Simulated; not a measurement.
## Electronic structure of CHF$_{3}$ in real space

```xyz
5

C    -0.0506    0.0244   -0.0212
F    -0.1941   -1.2915    0.1221
F     0.9592    0.2510   -0.8588
H    -0.9717    0.4684   -0.4060
F     0.2572    0.5477    1.1638
```

The product side of a reaction path; geometry: PBE0-D4/def2-TZVP.

Theory: RKS PBE0-D4/def2-TZVPP.

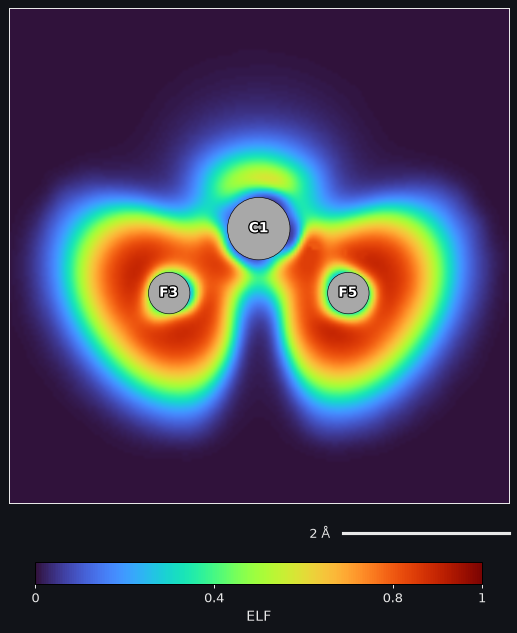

Figure 1. ELF on the plane of atoms F3, C1 and F5. Grey discs cover the atomic cores.

Interpret the plot.

- Atoms in the plane: C and F.
- C–F (1.33 Å): the ELF peaks at about 0.85 between the atoms, as expected for a polar covalent bond.
- The ELF also peaks beside F3 and F5, away from the bonds: lone-pair regions.

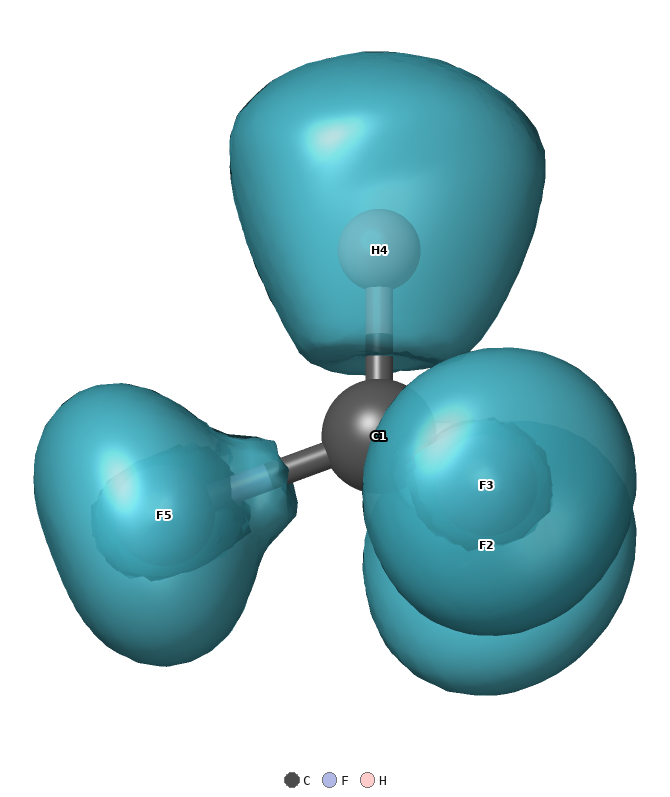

Figure 2. Isosurface of the electron localisation function at 0.75 (cyan), seen from one side. Only the valence region is drawn (cores and ρ < 0.01 e/Å³ removed).

What do the ELF domains correspond to?

The ELF exceeds this value in one region around a hydrogen nucleus and three regions on F in which the atom's valence shell and bonds are merged. Along the contacts the grid gives the following. C–H (1.09 Å): the ELF climbs to about 1 towards the hydrogen, as it does in any bond to H: an ordinary covalent bond to hydrogen.

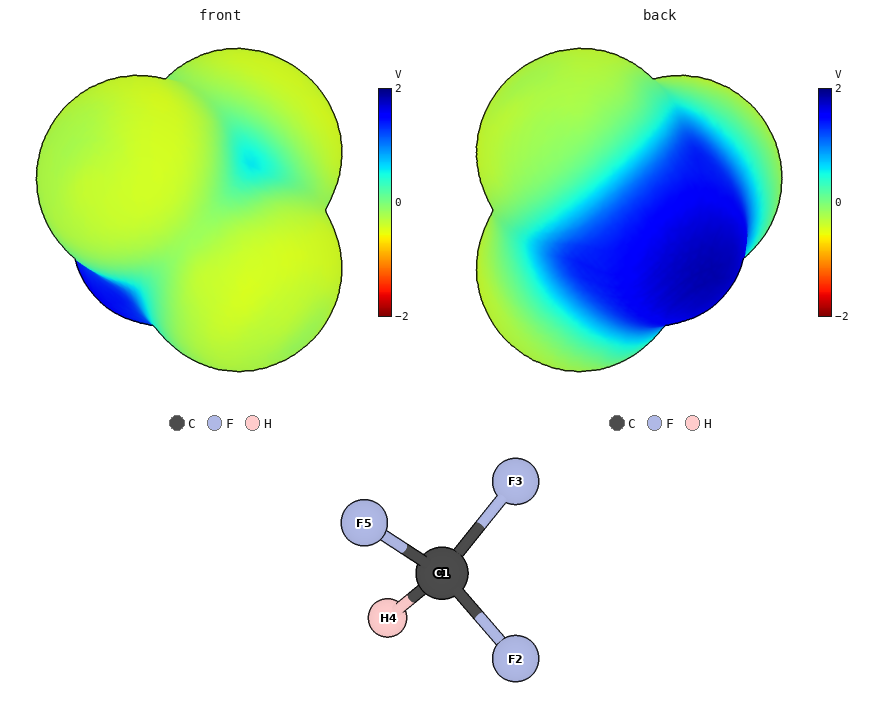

Figure 3. The electrostatic potential painted on the density surface at 0.002 e/bohr³, seen from the front and from behind; the colour scale runs from red (negative) to blue (positive). The bare structure is drawn below in the same view.

Describe the electrostatic potential map.

The most negative region (about −0.4 V, or −9 kcal/mol for a unit charge) lies over F2, F3 and F5, the most positive (about +1.8 V, or +42 kcal/mol for a unit charge) over H4.

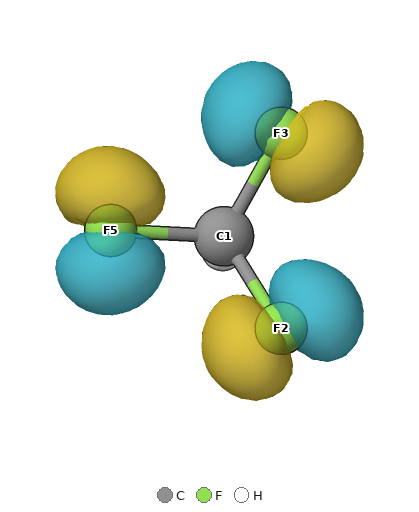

Figure 4. The HOMO−1 at ±0.2 Å⁻³ᐟ² (yellow and cyan are the two phases), seen across its widest extent.

What is the character of this orbital?

Its weight (Hirshfeld) is mainly on F2 (about 30 %), F3 (about 30 %) and F5 (about 30 %); largely a combination of lone pairs on F2, F3 and F5. Its energy is −11.95 eV.

Cost: the PBE0-D4/def2-TZVPP run behind this (5 atoms in its input) took 1.4 s of wall time on 2 threads (processor not recorded). Launch command: `dft run in.yaml --threads 2 --pin off --events-out ev --progress --plain --max-ram 4352MiB`. The program was a development build.
